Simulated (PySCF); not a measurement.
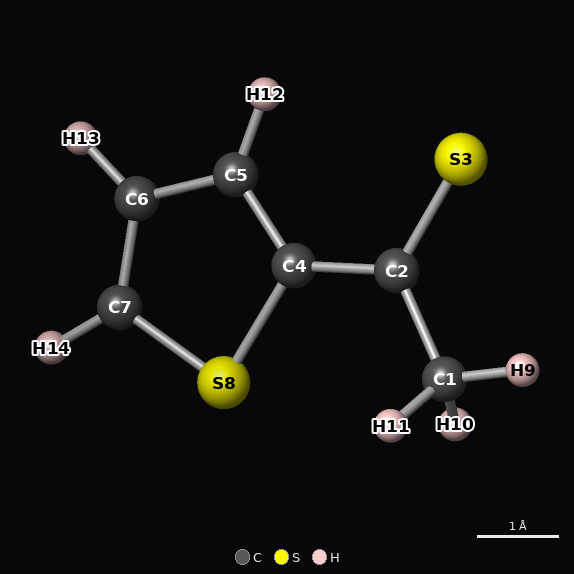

The view is orthographic, and the bar gives the scale. Geometry: an end point of a reaction path computed with GFN2-xTB.

Give an XYZ file in the frame of the picture: x to the right, y up, z towards the viewer, origin at the mean of the atomic positions.

```xyz
14
C6H6S2
C    1.89  -1.21   0.95
C    1.30   0.13   0.66
S    2.10   1.51   1.08
C    0.03   0.19   0.02
C   -0.69   1.32  -0.33
C   -1.91   1.02  -0.95
C   -2.12  -0.32  -1.08
S   -0.83  -1.25  -0.44
H    2.86  -1.10   1.44
H    2.02  -1.77   0.02
H    1.23  -1.78   1.59
H   -0.33   2.31  -0.14
H   -2.60   1.77  -1.30
H   -2.96  -0.82  -1.52
```

Time and hardware: the PBE0/pcSseg-1 NMR shielding run behind this (14 atoms in its input) took 23 s of wall time on one thread of AMD EPYC 7R43, with a peak memory of 0.8 GiB. The host was shared, so the time is rough.
